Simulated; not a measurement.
# SnPb (model cell, started as rocksalt type): a soft mode frozen in, part 2 of 3

Aim: this structure of SnPb (model cell, started as rocksalt type) is to be tested for unstable modes, and one is followed downhill.

DFT PBEsol, scalar-relativistic, plane waves, PAW; PAW set soft_1.

So far, highest frequency on the path or at a solved wavevector (cm⁻¹): step 2 (phonons on a q mesh) 113. Also lowest frequency on the path (cm⁻¹): step 2 -26.3.

The structure was built from a prototype and need not be the compound's stable phase.

## Step 5: Energy along the mode, all amplitudes (two of the runs are shown above)

An imaginary frequency means negative curvature, so the energy should fall and then rise again as anharmonic terms take over.

This step gave:

- depth at the lowest point sampled: 26.46 meV/atom
- largest atomic shift at that point: 0.6 Å

Table of energy from the parent by largest atomic shift:

| largest atomic shift (Å) | energy from the parent (meV/atom) |
| --- | --- |
| 0.000 | 0 |
| 0.040 | -0.206 |
| 0.080 | -0.833 |
| 0.140 | -2.58 |
| 0.220 | -6.30 |
| 0.320 | -11.9 |
| 0.450 | -19.7 |
| 0.600 | -26.5 |

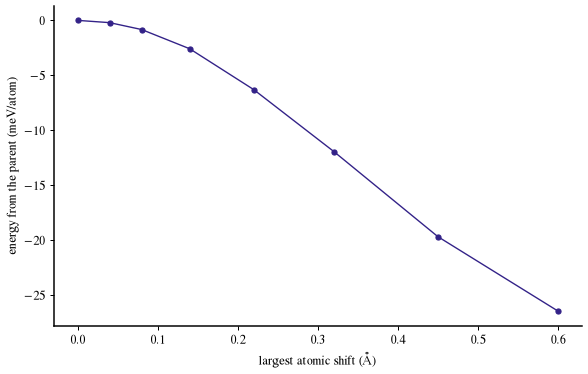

Energy from the parent against largest atomic shift.

Displacement at unit largest shift by atom:

| atom | x (Å) | y (Å) | z (Å) | size |
| --- | --- | --- | --- | --- |
| Pb1 | 0.00 | 0.00 | -0.98 | 0.98 |
| Pb2 | 0.00 | 0.00 | 0.98 | 0.98 |
| Sn3 | 0.00 | 0.00 | 1.00 | 1.00 |
| Sn4 | 0.00 | 0.00 | -1.00 | 1.00 |

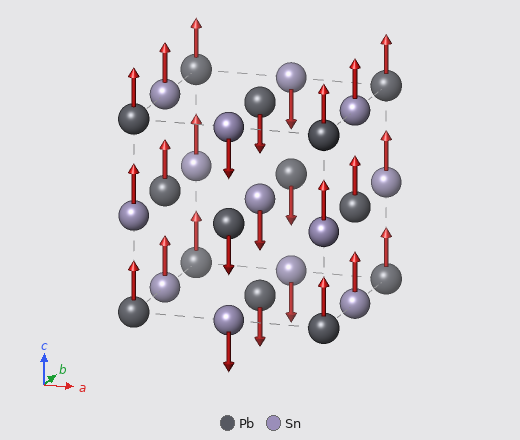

Displacement at unit largest shift as arrows, the longest 1 Å. Some periodic images of atoms are drawn too.

The lowest of the steps tried is the last one, at 0.6 Å, 26.5 meV/atom below the parent; the bottom of the well need not coincide with a step.

## Step 6: Relaxing from the distorted cell

Starting from the lowest point found, all atoms and the cell are let go, so that strain and other modes of the same symmetry can join in.

Contents of input.yaml:

```yaml
crystal:
  lattice:
    - [0.0, -3.1111967091, -3.1111967091]
    - [0.0, 3.1111967091, -3.1111967091]
    - [6.2223934182, 0.0, 0.0]
  atoms:
    - { symbol: Pb, position: [0.5945288852, 0.5945288852, 0.5] }
    - { symbol: Pb, position: [-0.0945288852, -0.0945288852, 0.0] }
    - { symbol: Sn, position: [0.4035740816, 0.4035740816, 0.0] }
    - { symbol: Sn, position: [0.0964259184, 0.0964259184, 0.5] }
kpoints:
  mp_grid: { grid: [10, 10, 8] }
hamiltonian:
  xc: pbesol
  pseudopotentials: { kind: paw, paw: { folder: soft_1 }, xc_functional: pbe }
scf:
  occupations: { method: methfessel_paxton, width: 0.2 }
output:
  forces: true
  stress: true
  eigenvalues: true
relax:
  adjacent_minimum: "off"
  f_tol: 0.002
  max_steps: 120
  cell: { stress_tol: 0.03 }
```

Command:

```bash
dft run input.yaml --threads 4 --pin off --max-ram 10240MiB --backend cpu --events-out ev --progress --plain --runs-dir out
```

Numbers of over 12 decimals in the logs are rounded to 6 here.

Output:

```text
[...]
Crystal: 4 atoms, lattice volume = 120.460 Å³
Basis set: ecut = 420 eV, 2405 PW (Γ), exchange–correlation on 60×60×90 points (8 copies of the dense FFT grid, shifted against one another)
Bands: 34, of which v1, the nominal top of the filled ones, is band 28 counted from 1 (27 counted from 0)
Symmetry: 8 space group operations
[...]
k-points: 155 of 800
[...]
SCF iter   1: F=—  HF=-35414.008239 eV  |F-HF|=—  |Δ(HF+E_count)|=         —  Δρ=2.09e-2  dr2=1.23e0  ethr=3.10e-3  ⟨swp⟩=7.1  Hψ=24428  notcnv=0
[...]
SCF iter   7: F=-35413.554149 eV  HF=-35413.554149 eV  |F-HF|=6.77e-9  |Δ(HF+E_count)|=   4.15e-7  S|Δr|=    0.00e0  Δρ=1.01e-5  dr2=9.66e-8  ethr=1.79e-10  ⟨swp⟩=9.3  Hψ=32468  notcnv=0
SCF 1 converged in 7 iterations: F = -35413.554149 eV  dr2 = 9.66e-8
[...]
relax step   1: F+E_penalty+E_count = -35413.55414905 eV  Δ(F+E_penalty+E_count) = +0.000e0 eV  max|allowed force component| = 3.495e-2 eV/Å  Δτ_max = 0.0000 Å  P = -0.790 GPa  Ω = 120.460 Å³  (7 SCF iters, dr2 threshold 1.00e-7 eV, accepted)
Crystal: 4 atoms, lattice volume = 117.028 Å³
Basis set: ecut = 420 eV, 2319 PW (Γ), exchange–correlation on 60×60×90 points (8 copies of the dense FFT grid, shifted against one another)
[...]
SCF iter   6: F=-35413.669461 eV  HF=-35413.669462 eV  |F-HF|=1.84e-8  |Δ(HF+E_count)|=   4.04e-8  S|Δr|=    0.00e0  Δρ=7.77e-6  dr2=6.82e-8  ethr=7.14e-10  ⟨swp⟩=7.1  Hψ=25216  notcnv=0
SCF 2 converged in 6 iterations: F = -35413.669461 eV  dr2 = 6.82e-8
relax step   2: F+E_penalty+E_count = -35413.66946149 eV  Δ(F+E_penalty+E_count) = -1.153e-1 eV  max|allowed force component| = 1.139e-1 eV/Å  Δτ_max = 0.0372 Å  P = -0.007 GPa  Ω = 117.028 Å³  energy of the carried Pulay correction = +3.789e-4 eV  (6 SCF iters, dr2 threshold 4.00e-7 eV, accepted)
Crystal: 4 atoms, lattice volume = 115.767 Å³
Basis set: ecut = 420 eV, 2291 PW (Γ), exchange–correlation on 60×60×90 points (8 copies of the dense FFT grid, shifted against one another)
[...]
SCF iter   7: F=-35413.728607 eV  HF=-35413.728607 eV  |F-HF|=7.02e-9  |Δ(HF+E_count)|=   3.15e-8  S|Δr|=    0.00e0  Δρ=5.68e-6  dr2=2.46e-8  ethr=7.14e-10  ⟨swp⟩=7.2  Hψ=24470  notcnv=0
SCF 3 converged in 7 iterations: F = -35413.728607 eV  dr2 = 2.46e-8
relax step   3: F+E_penalty+E_count = -35413.72860663 eV  Δ(F+E_penalty+E_count) = -5.915e-2 eV  max|allowed force component| = 9.667e-2 eV/Å  Δτ_max = 0.1264 Å  P = +0.407 GPa  Ω = 115.767 Å³  energy of the carried Pulay correction = +5.228e-4 eV  (7 SCF iters, dr2 threshold 4.00e-7 eV, accepted)
[... from here on, the SCF cycles and remarks between the steps are left out ...]
relax step   4: F+E_penalty+E_count = -35413.74992765 eV  Δ(F+E_penalty+E_count) = -2.132e-2 eV  max|allowed force component| = 4.171e-2 eV/Å  Δτ_max = 0.1033 Å  P = -0.056 GPa  Ω = 116.628 Å³  energy of the carried Pulay correction = +4.243e-4 eV  (6 SCF iters, dr2 threshold 4.00e-7 eV, accepted)
relax step   5: F+E_penalty+E_count = -35413.75144582 eV  Δ(F+E_penalty+E_count) = -1.518e-3 eV  max|allowed force component| = 2.399e-2 eV/Å  Δτ_max = 0.0449 Å  P = -0.198 GPa  Ω = 116.867 Å³  energy of the carried Pulay correction = +3.972e-4 eV  (6 SCF iters, dr2 threshold 1.09e-7 eV, accepted)
relax step   6: F+E_penalty+E_count = -35413.75243601 eV  Δ(F+E_penalty+E_count) = -9.902e-4 eV  max|allowed force component| = 1.962e-2 eV/Å  Δτ_max = 0.0185 Å  P = +0.126 GPa  Ω = 116.173 Å³  energy of the carried Pulay correction = +4.762e-4 eV  (5 SCF iters, dr2 threshold 4.00e-7 eV, accepted)
relax step   7: F+E_penalty+E_count = -35413.75268522 eV  Δ(F+E_penalty+E_count) = -2.492e-4 eV  max|allowed force component| = 3.388e-3 eV/Å  Δτ_max = 0.0043 Å  P = -0.019 GPa  Ω = 116.475 Å³  energy of the carried Pulay correction = +4.417e-4 eV  (4 SCF iters, dr2 threshold 1.16e-7 eV, accepted)
relax step   8: F+E_penalty+E_count = -35413.75271045 eV  Δ(F+E_penalty+E_count) = -2.522e-5 eV  max|allowed force component| = 1.996e-3 eV/Å  Δτ_max = 0.0015 Å  P = +0.001 GPa  Ω = 116.426 Å³  energy of the carried Pulay correction = +4.473e-4 eV  (5 SCF iters, dr2 threshold 2.59e-9 eV, accepted)
relax step   9: F+E_penalty+E_count = -35413.75255279 eV  Δ(F+E_penalty+E_count) = +1.577e-4 eV  max|allowed force component| = 2.093e-3 eV/Å  Δτ_max = 0.0000 Å  P = -0.005 GPa  Ω = 116.426 Å³  stress off target by 2.51e-2 GPa  SCF on the basis re-selected at this cell (its energy is not comparable with the rows above)  (5 SCF iters)
relax step  10: F+E_penalty+E_count = -35413.75255475 eV  Δ(F+E_penalty+E_count) = -1.953e-6 eV  max|allowed force component| = 3.186e-5 eV/Å  Δτ_max = 0.0009 Å  P = -0.003 GPa  Ω = 116.426 Å³  (5 SCF iters, dr2 threshold 2.74e-10 eV, accepted)
[...]
SCF iter   4: F=-35413.752555 eV  HF=-35413.752555 eV  |F-HF|=2.18e-11  |Δ(HF+E_count)|=  2.91e-11  S|Δr|=    0.00e0  Δρ=8.47e-8  dr2=1.25e-11  ethr=1.00e-12  ⟨swp⟩=7.3  Hψ=29023  notcnv=0
SCF 11 converged in 4 iterations: F = -35413.752555 eV  dr2 = 1.25e-11
relax step  11: F+E_penalty+E_count = -35413.75255475 eV  Δ(F+E_penalty+E_count) = +1.455e-11 eV  max|allowed force component| = 3.199e-5 eV/Å  Δτ_max = 0.0000 Å  P = -0.003 GPa  Ω = 116.426 Å³  stress off target by 2.48e-2 GPa  SCF on the basis re-selected at this cell (its energy is not comparable with the rows above)  (4 SCF iters)
[...]
SCF converged after 4 iterations
[...]
Free energy (F): -35413.752555 eV
[...]
Internal energy: -35413.752120 eV  (E = F + TS)
E sigma→0 (E₀):  -35413.752446 eV
Entropy (-TS):   -0.000434 eV (-0.109 meV/atom)
Fermi energy:    10.503008 eV
[...]
--- Forces (eV/Å), atoms counted from 1 ---
  atom   1  Pb     0.00000000    -0.00000000    -0.00003199
  atom   2  Pb    -0.00000000     0.00000000     0.00003199
  atom   3  Sn    -0.00000000    -0.00000000     0.00000346
  atom   4  Sn     0.00000000     0.00000000    -0.00000346
  max |Σ_I F_I| component: 8.47e-22 eV/Å
--- Stress (GPa, compression-positive) ---
       -0.024796       0.000000       0.000000
        0.000000       0.001736      -0.000000
        0.000000      -0.000000       0.013548
  P = ⅓ Tr σ = -0.0032 GPa (-0.032 kbar)
--- Band table (eV; the first three rows and the last of 155) ---
  k-point 0: bands = [... 24 lower, 6.1948, 8.9362, 8.9529, 10.7902, 10.8034, 12.6396, 12.6813, 13.7167, ... 2 higher]
  k-point 1: bands = [... 24 lower, 6.8389, 8.9529, 8.9685, 10.2424, 10.2548, 13.3272, 13.3570, 13.8215, ... 2 higher]
  k-point 2: bands = [... 24 lower, 8.0924, 8.9946, 9.0072, 9.4137, 9.4166, 14.0599, 14.4070, 14.4330, ... 2 higher]
  k-point 154: bands = [... 24 lower, 6.1997, 6.1997, 7.1356, 7.1356, 13.7547, 13.7547, 14.2730, 14.2730, ... 2 higher]
--- Relaxed structure (9 steps of the walk, 9 accepted, 2 SCFs on fresh bases) ---
  F+E_penalty+E_count = -35413.75255475 eV   max|allowed force component| = 3.199e-5 eV/Å   (the final SCF, on the basis selected at the relaxed cell)
  cell:  # Å, volume = 116.4255 Å³
    - [0.0, -3.107991, -3.313026]
    - [0.0, 3.107991, -3.313026]
    - [5.653451, 0.0, 0.0]
  atoms:
    - { symbol: Pb, position: [0.616922, 0.616922, 0.500000] }
    - { symbol: Pb, position: [-0.116922, -0.116922, 0.0] }
    - { symbol: Sn, position: [0.365669, 0.365669, 0.0] }
    - { symbol: Sn, position: [0.134331, 0.134331, 0.500000] }
```

It took 1.7 min on 4 threads of Arm Neoverse V1, shared host; peak memory 0.79 GiB.

Step by step:

| step | energy less that of the first step (eV) | largest force component (eV/Å) | pressure (GPa) | volume (Å³) |
| --- | --- | --- | --- | --- |
| 1 | 0.0000 | 0.0349 | -0.79 | 120.46 |
| 2 | -0.1153 | 0.1139 | -0.01 | 117.03 |
| 3 | -0.1745 | 0.0967 | 0.41 | 115.77 |
| 4 | -0.1958 | 0.0417 | -0.06 | 116.63 |
| 5 | -0.1973 | 0.0240 | -0.20 | 116.87 |
| 6 | -0.1983 | 0.0196 | 0.13 | 116.17 |
| 7 | -0.1985 | 0.0034 | -0.02 | 116.47 |
| 8 | -0.1986 | 0.0020 | 0.00 | 116.43 |
| 9* | -0.1984 | 0.0021 | 0.00 | 116.43 |
| 10 | -0.1984 | 0.0000 | 0.00 | 116.43 |
| 11* | -0.1984 | 0.0000 | 0.00 | 116.43 |

Relaxation steps marked * repeat the geometry before them on a plane-wave basis chosen anew for their cell, so energy and pressure can jump there.

The run keeps the 8 symmetry operations that it works with, so distortions that break them were not tested.

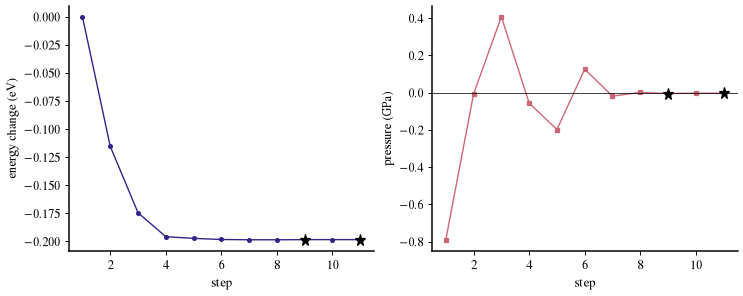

Energy and pressure along the relaxation. Stars mark steps on a basis chosen anew.

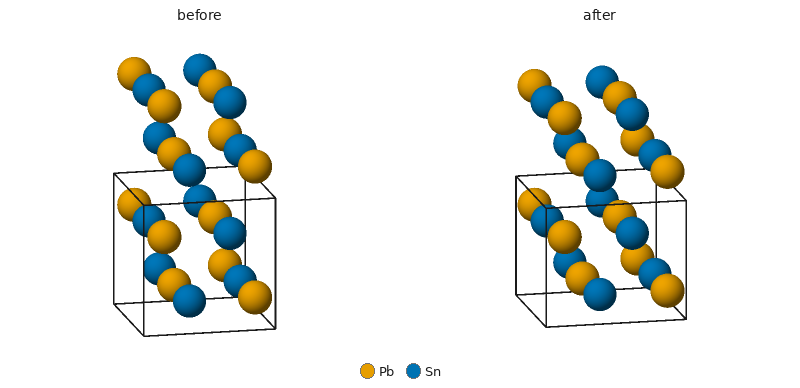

The structure before and after the relaxation, drawn at the same scale.

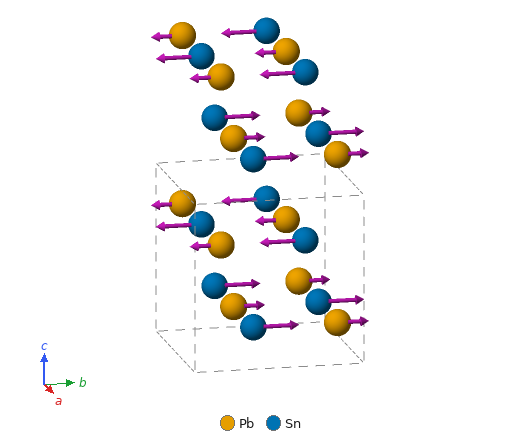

Displacements in the relaxation, exaggerated, measured against the changing cell; the longest in the cell stands for 0.25 Å. 1×1×2 conventional cells are drawn. Some periodic images of atoms are drawn too.

| conventional cell, symmetrised | before | after | change |
| --- | --- | --- | --- |
| a (Å) | 6.222 | 6.216 | -0.1 % |
| b (Å) | 6.222 | 6.626 | +6.5 % |
| c (Å) | 6.222 | 5.653 | -9.1 % |
| volume (Å³/atom) | 30.11 | 29.11 | -3.3 % |

The atoms that moved most (Å, as changes of fractional coordinates times the final cell):

| atom | dx | dy | dz | length |
| --- | --- | --- | --- | --- |
| Sn3 | 0.000 | 0.000 | 0.251 | 0.251 |
| Sn4 | 0.000 | 0.000 | -0.251 | 0.251 |
| Pb1 | 0.000 | 0.000 | -0.148 | 0.148 |
| Pb2 | 0.000 | 0.000 | 0.148 | 0.148 |

Final coordinates:

```cif
data_structure
_symmetry_space_group_name_H-M 'P 1'
_symmetry_Int_Tables_number 1
_cell_length_a 4.5427
_cell_length_b 4.5427
_cell_length_c 5.6535
_cell_angle_alpha 90.000
_cell_angle_beta 90.000
_cell_angle_gamma 86.342
_cell_volume 116.43
loop_
_atom_site_label
_atom_site_type_symbol
_atom_site_fract_x
_atom_site_fract_y
_atom_site_fract_z
_atom_site_occupancy
Pb1 Pb 0.61692 0.61692 0.50000 1
Pb2 Pb 0.88308 0.88308 0.00000 1
Sn3 Sn 0.36567 0.36567 0.00000 1
Sn4 Sn 0.13433 0.13433 0.50000 1
```

Numbers from this step:

```
pressure        : -0.003171 GPa
volume per atom : 29.11 Å³
```

The distorted start has space group Cmcm; the relaxation ends in Cmcm.

## Step 7: The new phase in its own primitive cell

The relaxed structure is symmetrised, reduced to its primitive cell and relaxed tightly, as its phonons need.

input.yaml, the sections that differ from step 6:

```yaml
crystal:
  lattice:
    - [3.1079908355, -3.3130261512, 0.0]
    - [3.1079908355, 3.3130261512, 0.0]
    - [0.0, 0.0, 5.6534509274]
  atoms:
    - { symbol: Pb, position: [0.1330777012, 0.8669222988, 0.25] }
    - { symbol: Pb, position: [0.8669222988, 0.1330777012, 0.75] }
    - { symbol: Sn, position: [0.3843312616, 0.6156687384, 0.75] }
    - { symbol: Sn, position: [0.6156687384, 0.3843312616, 0.25] }
relax:
  adjacent_minimum: "off"
  f_tol: 0.001
  max_steps: 60
  cell: { stress_tol: 0.01 }
# kpoints, hamiltonian, scf, output: as in step 6
```

Output:

```text
[...]
Crystal: 4 atoms, lattice volume = 116.426 Å³
Basis set: ecut = 420 eV, 2283 PW (Γ), exchange–correlation on 64×64×80 points (8 copies of the dense FFT grid, shifted against one another)
Bands: 34, of which v1, the nominal top of the filled ones, is band 28 counted from 1 (27 counted from 0)
Symmetry: 8 space group operations
[...]
k-points: 155 of 800
[...]
--- Relaxed structure (5 steps of the walk, 5 accepted, 1 SCFs on fresh bases) ---
[...]
cell:  # Å, volume = 116.4228 Å³
    - [3.107976, -3.315088, 0]
    - [3.107976, 3.315088, 0]
    - [0.0, 0, 5.649827]
  atoms:
    - { symbol: Pb, position: [0.133140, 0.866860, 0.250000] }
    - { symbol: Pb, position: [0.866860, 0.133140, 0.75] }
    - { symbol: Sn, position: [0.384385, 0.615615, 0.75] }
    - { symbol: Sn, position: [0.615615, 0.384385, 0.250000] }
[key lines of the parts left out:]
SCF converged after 6 iterations
Free energy (F): -35413.752564 eV
Fermi energy:    10.503934 eV
P = ⅓ Tr σ = -0.0002 GPa (-0.002 kbar)
```

It took 49 s on 4 threads; peak memory 0.75 GiB.

Little changed from the start: no atom moved by 0.005 Å and no cell edge by 0.1 %.

This step gave:

* pressure: -1.77e-4 GPa

The largest force component left is 0.14 meV/Å and the pressure is 0.000 GPa, within the tolerances set. The cell now holds 29.11 Å³/atom.

(Part 2 of 3 ends here.)

[Logs are printed without paths, hosts, clocks, repeated set-up lines and the standing remarks that a program may print on its own settings, such as how far it seeks lower states.]

[Hosts, paths, dates, database ids (printed as entryN), source tags and the programs' standing remarks are cut or masked in the printed files.]
